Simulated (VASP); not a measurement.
# Molecules on zinc-blende GaP(110)

Do small molecules bind whole or split on this face, and how strongly? Model: zinc-blende GaP(110), 2 x 1, eight layers.

Program: VASP 6.6.1. Level of theory: PBE with D3(BJ); plane waves and PAW (Ga_d, P), in the first sound run; inputs show where later runs differ. Results are calculated unless marked as measured.

### Step 1. Set-up

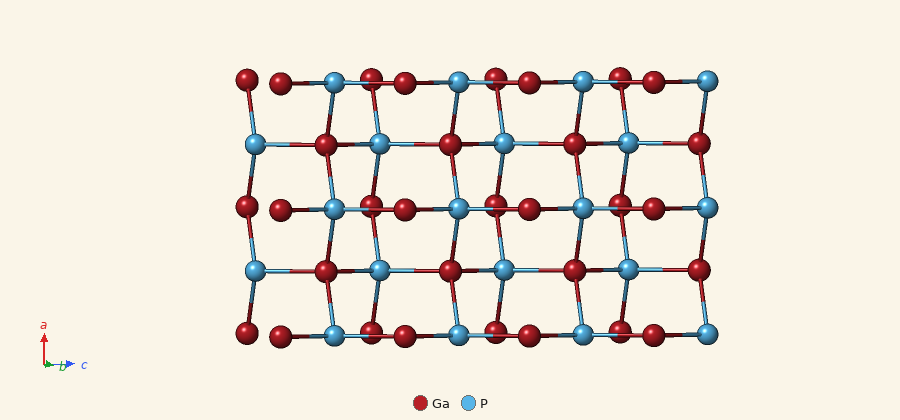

The cell as given, from the side, with the c axis across the page (gallium red, phosphorus blue). Some periodic images of atoms are drawn too.

The cell holds 32 atoms: 16 Ga and 16 P. Its edges and angles: a = 7.771 Å, b = 5.495 Å, c = 27.598 Å, α = 90.0°, β = 90.0°, γ = 90.0°. It derives from GaP. Vacuum lies along c.

### Step 2. Relax the state, PBE

State “clean”: the free atoms relax.

Level: PBE with D3(BJ); plane waves and PAW (Ga_d, P).

INCAR

```
SYSTEM = GaP
PREC = Normal
ENCUT = 400
EDIFF = 1E-05
NELM = 120
ISMEAR = 0
SIGMA = 0.05
LREAL = Auto
ALGO = Fast
GGA = PE
IVDW = 12
NBANDS = 168
LASPH = .TRUE.
LORBIT = 11
LWAVE = .FALSE.
LCHARG = .FALSE.
NCORE = 4
IBRION = 2
NSW = 90
ISIF = 2
EDIFFG = -0.04
POTIM = 0.4
MAXMIX = 40
IDIPOL = 3
LDIPOL = .TRUE.
DIPOL = 0.5 0.5 0.5
ISYM = 0
```

POSCAR

```
GaP
1.0
    7.7705491530      0.0000000000      0.0000000000
    0.0000000000      5.4946080000      0.0000000000
    0.0000000000      0.0000000000     27.5984610180
Ga P
16 16
Direct
    0.0000000000      0.0000000000      0.2536373310
    0.0000000000      0.0000000000      0.3944159990
    0.0000000000      0.0000000000      0.5351946670
    0.0000000000      0.0000000000      0.6759733350
    0.5000000000      0.0000000000      0.2536373310
    0.5000000000      0.0000000000      0.3944159990
    0.5000000000      0.0000000000      0.5351946670
    0.5000000000      0.0000000000      0.6759733350
    0.2500000000      0.5000000000      0.3240266650
    0.2500000000      0.5000000000      0.4648053330
    0.2500000000      0.5000000000      0.6055840010
    0.2500000000      0.5000000000      0.7463626690
    0.7500000000      0.5000000000      0.3240266650
    0.7500000000      0.5000000000      0.4648053330
    0.7500000000      0.5000000000      0.6055840010
    0.7500000000      0.5000000000      0.7463626690
    0.2500000000      0.2500000000      0.2536373310
    0.2500000000      0.2500000000      0.3944159990
    0.2500000000      0.2500000000      0.5351946670
    0.2500000000      0.2500000000      0.6759733350
    0.7500000000      0.2500000000      0.2536373310
    0.7500000000      0.2500000000      0.3944159990
    0.7500000000      0.2500000000      0.5351946670
    0.7500000000      0.2500000000      0.6759733350
    0.0000000000      0.7500000000      0.3240266650
    0.0000000000      0.7500000000      0.4648053330
    0.0000000000      0.7500000000      0.6055840010
    0.0000000000      0.7500000000      0.7463626690
    0.5000000000      0.7500000000      0.3240266650
    0.5000000000      0.7500000000      0.4648053330
    0.5000000000      0.7500000000      0.6055840010
    0.5000000000      0.7500000000      0.7463626690
```

KPOINTS

```
Automatic mesh
0
Monkhorst-Pack
2 2 1
0 0 0
```

PAW data sets: Ga_d and P (PBE family, release 64).

The run is started by

```console
> mpirun -np 4 vasp_std
```

The program printed:

```text
[banner, memory and clock lines left out]
running    4 mpi-ranks, on    1 nodes
[...]
LDA part: xc-table for (Slater+PW92), standard interpolation
 POSCAR, INCAR and KPOINTS ok, starting setup
[...]
entering main loop
       N       E                     dE             d eps       ncg     rms          rms(c)
DAV:   1     0.280868350926E+04    0.28087E+04   -0.10736E+05   704   0.174E+03
DAV:   2     0.382273523811E+03   -0.24264E+04   -0.23667E+04   760   0.472E+02
DAV:   3    -0.897679977837E+02   -0.47204E+03   -0.44238E+03   792   0.182E+02
DAV:   4    -0.143496889390E+03   -0.53729E+02   -0.52954E+02   864   0.567E+01
[...]
RMM:  20    -0.139681184826E+03   -0.51201E-04   -0.18500E-05   423   0.946E-03    0.637E-03
RMM:  21    -0.139681236490E+03   -0.51664E-04   -0.17332E-05   414   0.875E-03    0.173E-03
RMM:  22    -0.139681244653E+03   -0.81625E-05   -0.49855E-06   396   0.563E-03
   1 F= -.14808329E+03 E0= -.14808329E+03  d E =-.148083E+03
[... from here on, the cycles between the ionic steps are left out ...]
   2 F= -.14895303E+03 E0= -.14895303E+03  d E =-.869734E+00
   3 F= -.14980835E+03 E0= -.14980835E+03  d E =-.172506E+01
   5 F= -.15041480E+03 E0= -.15041480E+03  d E =-.583083E+00
   7 F= -.15080820E+03 E0= -.15080820E+03  d E =-.966530E-01
   9 F= -.15084274E+03 E0= -.15084274E+03  d E =-.345396E-01
  11 F= -.15088428E+03 E0= -.15088428E+03  d E =-.268681E-01
  13 F= -.15089351E+03 E0= -.15089351E+03  d E =-.361018E-01
  15 F= -.15090815E+03 E0= -.15090815E+03  d E =-.146405E-01
  17 F= -.15091641E+03 E0= -.15091641E+03  d E =-.786201E-02
  19 F= -.15091812E+03 E0= -.15091812E+03  d E =-.957007E-02
  21 F= -.15092319E+03 E0= -.15092319E+03  d E =-.451362E-02
  23 F= -.15092328E+03 E0= -.15092328E+03  d E =-.461028E-02
  25 F= -.15092329E+03 E0= -.15092329E+03  d E =-.461819E-02
  27 F= -.15092662E+03 E0= -.15092662E+03  d E =-.332637E-02
  29 F= -.15092659E+03 E0= -.15092659E+03  d E =-.329831E-02
  30 F= -.15092774E+03 E0= -.15092774E+03  d E =-.115238E-02
 trial-energy change:   -0.001152  1 .order   -0.000978   -0.002285    0.000330
 step:   2.7293(harm=  2.6282)  dis= 0.00782  next Energy=  -150.927755 (dE=-0.117E-02)
 reached required accuracy - stopping structural energy minimisation
```

Run time: 17 min. Hardware: 4 MPI ranks of Intel Xeon Platinum 8488C (Sapphire Rapids), shared host; peak memory 1.1 GiB.

Lines that name or quote the potential files are left out of all logs, and their timing lines are given in words.

Parts of OUTCAR (step 2):

```text
 Edisp (eV)   -8.49271

 Edisp (eV)   -8.49957

  Total     -14.68022    -6.48945    -1.59606     0.00040    -0.01737     0.00217
  in kB     -19.96043    -8.82359    -2.17014     0.00054    -0.02362     0.00295
  external pressure =      -10.32 kB  Pullay stress =        0.00 kB

 POSITION                                       TOTAL-FORCE (eV/Angst)
 -----------------------------------------------------------------------------------
      0.00000      0.32360      7.49208         0.000117     -0.026414      0.018399
      0.00000      5.43873     10.94739         0.000167     -0.006581      0.006014
      0.00000      5.42871     14.77952        -0.000044      0.025525     -0.004295
      7.77055      5.41792     18.68903        -0.001271      0.004805     -0.021865
      3.88527      0.32362      7.49205         0.000012     -0.026630      0.018562
      3.88527      5.43870     10.94735        -0.000082     -0.006589      0.005932
      3.88528      5.42871     14.77953        -0.000010      0.025536     -0.004301
      3.88528      5.41792     18.68904        -0.001040      0.003328     -0.021724
      1.94264      2.67059      8.90953         0.000761      0.003955      0.019167
      1.94264      2.68140     12.81907         0.000047      0.025673      0.000592
      1.94264      2.69146     16.65122        -0.000001     -0.008041     -0.009010
      1.94264      3.07106     20.10654         0.000033     -0.030022     -0.021338
      5.82792      2.67059      8.90954         0.001007      0.005239      0.019254
      5.82791      2.68140     12.81907        -0.000025      0.025704      0.000646
[...]
-----------------------------------------------------------------------------------
    total drift:                                0.000090      0.071548      0.001227

  FREE ENERGIE OF THE ION-ELECTRON SYSTEM (eV)
  ---------------------------------------------------
  free  energy   TOTEN  =      -150.9277403632 eV

  energy  without entropy=     -150.9277403632  energy(sigma->0) =     -150.92774036

 reached required accuracy - stopping structural energy minimisation

[... 3 further parts left out ...]
[key lines of the parts left out:]
E-fermi :   0.0929
```

This run gave:

- energy(sigma→0) of the program: -150.9277 eV
- ionic steps: 30

### Step 3. Potential of the state, PBE

State “clean”: a tighter run that also writes the potential.

Level: PBE with D3(BJ); plane waves and PAW (Ga_d, P).

INCAR

```
SYSTEM = GaP
PREC = Normal
ENCUT = 400
EDIFF = 1E-06
NELM = 120
ISMEAR = 0
SIGMA = 0.05
LREAL = Auto
ALGO = Fast
GGA = PE
IVDW = 12
NBANDS = 168
LASPH = .TRUE.
LORBIT = 11
LWAVE = .FALSE.
LCHARG = .TRUE.
NCORE = 4
IDIPOL = 3
LDIPOL = .TRUE.
DIPOL = 0.5 0.5 0.5
LVHAR = .TRUE.
LVACPOTAV = .TRUE.
NEDOS = 1500
```

POSCAR

```
GaP
1.0
    7.7705491530      0.0000000000      0.0000000000
    0.0000000000      5.4946080000      0.0000000000
    0.0000000000      0.0000000000     27.5984610180
Ga P
16 16
Direct
    0.0000006004      0.0588932537      0.2714671349
    0.0000004473      0.9898309120      0.3966666449
    0.0000004629      0.9880075727      0.5355198061
    0.9999994686      0.9860437653      0.6771766438
    0.4999995098      0.0588970632      0.2714662040
    0.4999998981      0.9898249779      0.3966653703
    0.5000001640      0.9880074438      0.5355199518
    0.5000004884      0.9860423140      0.6771769121
    0.2500002850      0.4860380869      0.3228270915
    0.2500004720      0.4880055930      0.4644847795
    0.2500008631      0.4898373129      0.6033386218
    0.2500008019      0.5589220114      0.7285384962
    0.7500004568      0.4860388226      0.3228274983
    0.7500001224      0.4880062864      0.4644849278
    0.7499997783      0.4898372823      0.6033384799
    0.7500003247      0.5589218875      0.7285384637
    0.2499995874      0.2655613629      0.2484196378
    0.2500005446      0.2397163215      0.3945612820
    0.2500003987      0.2367640355      0.5341906045
    0.2500005373      0.2351534909      0.6734534576
    0.7500007861      0.2655621213      0.2484193344
    0.7499993299      0.2397142304      0.3945616993
    0.7500001299      0.2367647658      0.5341906131
    0.7499635054      0.2351657540      0.6734523463
    0.0000314326      0.7351807020      0.3265448010
    0.0000006932      0.7367694387      0.4658029585
    0.0000005725      0.7397152358      0.6054333601
    0.0000005306      0.7655604468      0.7515772209
    0.4999975742      0.7351717948      0.3265423845
    0.4999998863      0.7367707291      0.4658027108
    0.5000000560      0.7397158973      0.6054332944
    0.5000002918      0.7655590874      0.7515772684
```

KPOINTS is that of step 2.

The run is started by

```console
> mpirun -np 4 vasp_std
```

The program printed:

```text
[... set-up lines as in an earlier step ...]
 entering main loop
       N       E                     dE             d eps       ncg     rms          rms(c)
DAV:   1     0.284605022097E+04    0.28461E+04   -0.10728E+05   688   0.175E+03
DAV:   2     0.375077915592E+03   -0.24710E+04   -0.24025E+04   776   0.476E+02
DAV:   3    -0.926028266565E+02   -0.46768E+03   -0.43617E+03   784   0.182E+02
DAV:   4    -0.145592362401E+03   -0.52990E+02   -0.52419E+02   872   0.572E+01
[...]
RMM:  25    -0.142428167221E+03   -0.57568E-05   -0.36522E-06   603   0.341E-03    0.276E-03
RMM:  26    -0.142428168568E+03   -0.13467E-05   -0.10262E-06   493   0.288E-03    0.138E-03
RMM:  27    -0.142428169085E+03   -0.51742E-06   -0.27106E-07   480   0.193E-03
 -----------------------------------------------------------------------------
|                                                                             |
|           W    W    AA    RRRRR   N    N  II  N    N   GGGG   !!!           |
|           W    W   A  A   R    R  NN   N  II  NN   N  G    G  !!!           |
|           W    W  A    A  R    R  N N  N  II  N N  N  G       !!!           |
|           W WW W  AAAAAA  RRRRR   N  N N  II  N  N N  G  GGG   !            |
|           WW  WW  A    A  R   R   N   NN  II  N   NN  G    G                |
|           W    W  A    A  R    R  N    N  II  N    N   GGGG   !!!           |
|                                                                             |
|     Did not find any points to average over, which means that no vacuum     |
|     field-free region was found. Please increase the size of  your cell     |
|     in the dimension of the dipole correction to obtain accurate            |
|     workfunction values.                                                    |
|                                                                             |
 -----------------------------------------------------------------------------

   1 F= -.15092774E+03 E0= -.15092774E+03  d E =-.209818E-11
```

Elapsed: 1.9 min, on 4 MPI ranks; peak memory 0.98 GiB.

From OUTCAR (step 3):

```text
  LATTYP: Found a simple orthorhombic cell.
 ALAT       =     5.4946080000
 B/A-ratio  =     1.4142135623
 C/A-ratio  =     5.0228261994

 Subroutine GETGRP returns: Found  1 space group operations
 (whereof  1 operations were pure point group operations)

The static configuration has the point symmetry C_1 .

 Found      2 irreducible k-points:

   dimension x,y,z NGX =    40 NGY =   28 NGZ =  140
   dimension x,y,z NGXF=    80 NGYF=   56 NGZF=  280

   ENCUT  =  400.0 eV  29.40 Ry    5.42 a.u.  12.67  8.96 45.01*2*pi/ulx,y,z

   NELECT =     288.0000    total number of electrons

 dipolmoment           0.000000      0.000000     -0.000430 electrons x Angstroem

 E-fermi :   0.0755

 k-point     1 :       0.2500    0.2500    0.0000
  band No.  band energies     occupation
    ...
    140      -0.7079      2.00000
    141      -0.6267      2.00000
    142      -0.5145      2.00000
    143      -0.2107      2.00000
    144      -0.1660      2.00000
    145       1.8260      0.00000
    146       1.8682      0.00000
    147       2.2661      0.00000
    148       2.4107      0.00000
    149       2.5022      0.00000
    ...

 k-point     2 :      -0.2500    0.2500    0.0000
  band No.  band energies     occupation
    ...
    140      -0.7079      2.00000
    141      -0.6268      2.00000
    142      -0.5145      2.00000
    143      -0.2107      2.00000
    144      -0.1660      2.00000
    145       1.8260      0.00000
    146       1.8682      0.00000
    147       2.2661      0.00000
    148       2.4107      0.00000
    149       2.5022      0.00000
    ...

 Edisp (eV)   -8.49957

  Total     -14.58455    -6.40377    -1.49324     0.00047    -0.01701     0.00219
  in kB     -19.83035    -8.70709    -2.03033     0.00065    -0.02313     0.00297
  external pressure =      -10.19 kB  Pullay stress =        0.00 kB

 POSITION                                       TOTAL-FORCE (eV/Angst)
 -----------------------------------------------------------------------------------
      0.00000      0.32360      7.49208         0.000121     -0.025257      0.019211
      0.00000      5.43873     10.94739         0.000171     -0.007355      0.005946
      0.00000      5.42871     14.77952        -0.000044      0.023822     -0.005535
      7.77055      5.41792     18.68903        -0.001260      0.006025     -0.024903
      3.88527      0.32362      7.49205        -0.000003     -0.025463      0.019372
      3.88527      5.43870     10.94735        -0.000072     -0.007388      0.005839
      3.88528      5.42871     14.77953        -0.000012      0.023831     -0.005529
      3.88528      5.41792     18.68904        -0.001037      0.004556     -0.024771
      1.94264      2.67059      8.90953         0.000786      0.005126      0.022254
      1.94264      2.68140     12.81907         0.000036      0.023952      0.001933
      1.94264      2.69146     16.65122         0.000014     -0.008757     -0.008821
      1.94264      3.07106     20.10654         0.000035     -0.028704     -0.022049
      5.82792      2.67059      8.90954         0.001041      0.006424      0.022326
      5.82791      2.68140     12.81907        -0.000018      0.023980      0.001984
      5.82791      2.69146     16.65121        -0.000156     -0.008504     -0.009069
      5.82791      3.07106     20.10654        -0.000193     -0.028457     -0.021892
      1.94263      1.45916      6.85600        -0.000011     -0.001726      0.000369
      1.94264      1.31715     10.88928         0.000063      0.000930     -0.010356
      1.94264      1.30093     14.74284        -0.000007     -0.002113      0.003503
      1.94264      1.29208     18.58628        -0.000348      0.010057      0.031680
      5.82792      1.45916      6.85599         0.000125     -0.001959      0.000646
      5.82791      1.31714     10.88930         0.000036      0.000898     -0.010624
      5.82791      1.30093     14.74284         0.000025     -0.002206      0.003492
      5.82763      1.29214     18.58625         0.002502      0.009266      0.033564
      0.00024      4.03953      9.01213        -0.001994      0.006929     -0.031038
      0.00001      4.04826     12.85544        -0.000047     -0.002736      0.000506
      0.00000      4.06445     16.70903        -0.000112      0.000929      0.013879
      0.00000      4.20645     20.74237        -0.000138     -0.001044      0.001373
      3.88526      4.03948      9.01207         0.000530      0.007481     -0.029049
      3.88527      4.04827     12.85544         0.000020     -0.002837      0.000539
      3.88528      4.06445     16.70903        -0.000023      0.001060      0.013695
      3.88528      4.20645     20.74238        -0.000031     -0.000758      0.001529
 -----------------------------------------------------------------------------------
    total drift:                                0.000029      0.078910      0.002352

  FREE ENERGIE OF THE ION-ELECTRON SYSTEM (eV)
  ---------------------------------------------------
  free  energy   TOTEN  =      -150.9277394613 eV

  energy  without entropy=     -150.9277394613  energy(sigma->0) =     -150.92773946

 vacuum level on the upper side and lower side of the slab         5.467         5.469

 total charge
# of ion       s       p       d       tot
------------------------------------------
    1        0.932   0.719   9.988  11.639
    2        0.864   0.825  10.008  11.697
    3        0.863   0.832  10.009  11.704
    4        0.862   0.811  10.009  11.682
    5        0.932   0.719   9.988  11.639
    6        0.864   0.825  10.008  11.697
    7        0.863   0.832  10.009  11.704
    8        0.862   0.811  10.009  11.682
    9        0.862   0.811  10.009  11.682
   10        0.863   0.832  10.009  11.704
   11        0.864   0.825  10.008  11.696
   12        0.932   0.719   9.988  11.639
   13        0.862   0.811  10.009  11.682
   14        0.863   0.832  10.009  11.704
   15        0.864   0.825  10.008  11.696
   16        0.932   0.719   9.988  11.639
   17        1.071   1.420   0.000   2.491
   18        1.026   1.504   0.000   2.530
   19        1.024   1.511   0.000   2.535
   20        1.028   1.504   0.000   2.532
   21        1.071   1.420   0.000   2.491
   22        1.026   1.504   0.000   2.530
   23        1.024   1.511   0.000   2.535
   24        1.028   1.504   0.000   2.532
   25        1.028   1.504   0.000   2.532
   26        1.024   1.511   0.000   2.535
   27        1.026   1.504   0.000   2.530
   28        1.071   1.420   0.000   2.491
   29        1.028   1.504   0.000   2.532
   30        1.024   1.511   0.000   2.535
   31        1.026   1.504   0.000   2.530
   32        1.071   1.420   0.000   2.491
--------------------------------------------------
tot         30.681  36.503 160.057 227.240

[... 2 parts as in an earlier step ...]

[... 3 further parts left out ...]
```

Numbers from this step:

```
energy(sigma→0) of the program : -150.9277 eV
```

(Part 1 of 3 ends here.)

[Lines on the potential files, build, host, timing and source positions are cut from VASP's logs without a mark.]

[Logs are printed without paths, hosts, clocks, repeated set-up lines and the standing remarks that a program may print on its own settings, such as how far it seeks lower states.]

[Hosts, paths, dates, database ids (printed as entryN), source tags and the programs' standing remarks are cut or masked in the printed files.]

[In band tables of VASP the shares of atoms and orbitals are scaled to a sum of 1 inside the atoms' spheres.]
